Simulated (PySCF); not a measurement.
C6H9NO (SMILES CC1=C[C@H](NC=O)C1)

Input file:

```
{"job": {"kind": "nmr", "xc": "PBE0", "basis": "pcSseg-1"}, "charge": 0, "multiplicity": 1}
C      2.784443    -0.301081     0.104530
C      1.305374    -0.251293     0.081479
C      0.369855     0.006859    -0.832825
C     -0.780028    -0.269702     0.104790
N     -1.680980     0.822756     0.363564
C     -3.018605     0.679128     0.381712
O     -3.615674    -0.350861     0.196670
C      0.312110    -0.534175     1.184462
H      3.119806    -1.308163     0.352222
H      3.172484     0.372406     0.868859
H      3.195235    -0.018859    -0.861846
H      0.384996     0.293263    -1.867670
H     -1.396610    -1.137378    -0.138745
H     -1.267005     1.728964     0.515002
H     -3.531363     1.637568     0.592325
H      0.311645     0.185353     2.001760
H      0.327320    -1.542757     1.593262
```

Run with:

```sh
OMP_NUM_THREADS=1 python probes_run.py task.json out
```

Geometry: GFN2-xTB.

Theory: PySCF 2.14.0, PBE0/pcSseg-1, SCF density, gas phase, non-relativistic.

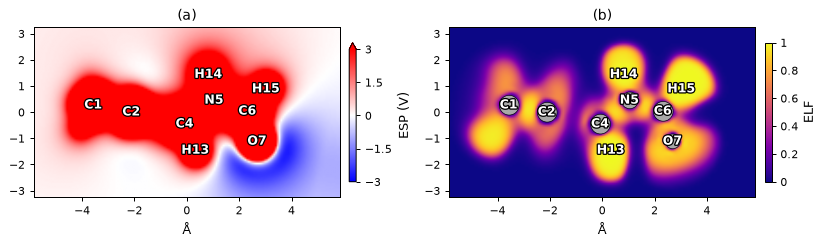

Figure 1. (a) electrostatic potential; (b) ELF on the plane of atoms C6, N5 and H14. Grey discs cover the atomic cores in the ELF map.

### Describe what can be read from this map.

- Atoms in the plane: C, N, O and H.
- C–O (1.20 Å): the ELF peaks at about 0.85 between the atoms (a short, multiple covalent bond).
- C–N (1.35 Å): the ELF peaks at about 0.90 between the atoms: a covalent bond.
- N–H (1.01 Å): the ELF climbs to about 1 towards the hydrogen, as it does in any bond to H: an ordinary covalent bond to hydrogen.
- C–N (1.44 Å): the ELF peaks at about 0.95 between the atoms, as expected for a covalent bond.
- C–C (1.48 Å): the ELF peaks at about 0.95 between the atoms (a covalent bond).
- The ELF also peaks beside O7, away from the bonds: lone-pair regions.
- In this plane, outside the dense part of the molecule, the potential is most negative (−2.7 V) near O7.

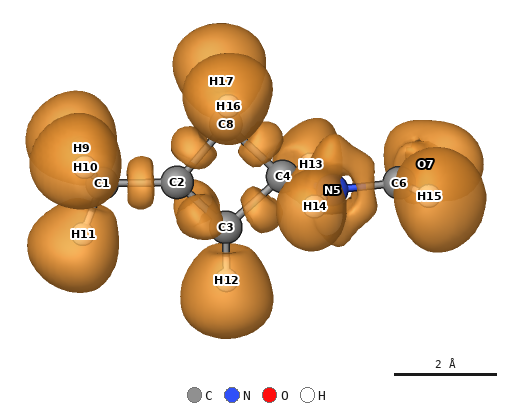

Figure 2. Isosurface of the electron localisation function at 0.75 (orange), seen across its widest extent. Only the valence region is drawn (cores and ρ < 0.01 e/Å³ removed).

### Describe the localisation domains.

The ELF exceeds this value in five regions between bonded C–C atoms (shared pairs), nine regions around hydrogen nuclei and one region on O in which the atom's valence shell and bonds are merged.


 C–C (1.33 Å): the ELF peaks at about 0.90 between the atoms: a short, multiple covalent bond.

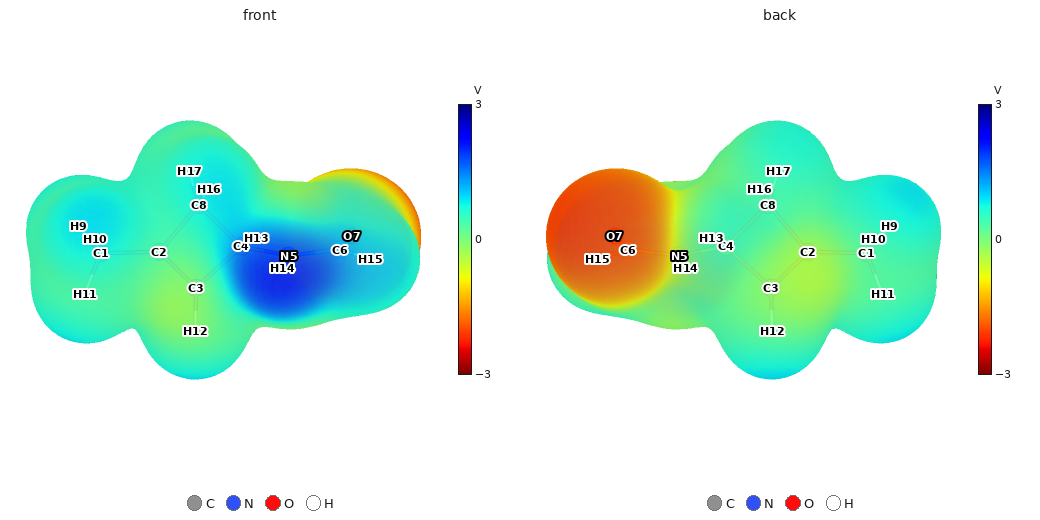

Figure 3. The molecular electrostatic potential painted on the density surface at 0.002 e/bohr³, seen from the front and from behind; the colour scale runs from red (negative) to blue (positive).

### Which sites attract a positive test charge, and which a negative one?

A positive charge is drawn to the negative regions and a negative charge to the positive ones. The most negative region (about −2.1 V) lies over O7, the most positive (about +2.1 V) over H14. O7 is a likely acceptor of a hydrogen bond.

### What dipole moment does the calculation give?

Its dipole moment is 4.39 D.

Timing: the PBE0/pcSseg-1 NMR shielding run behind this (17 atoms in its input) needed 29 s of wall time on one thread of Intel Xeon Platinum 8488C, with a peak memory of 0.82 GiB. The host was shared with other jobs, which can slow a run.
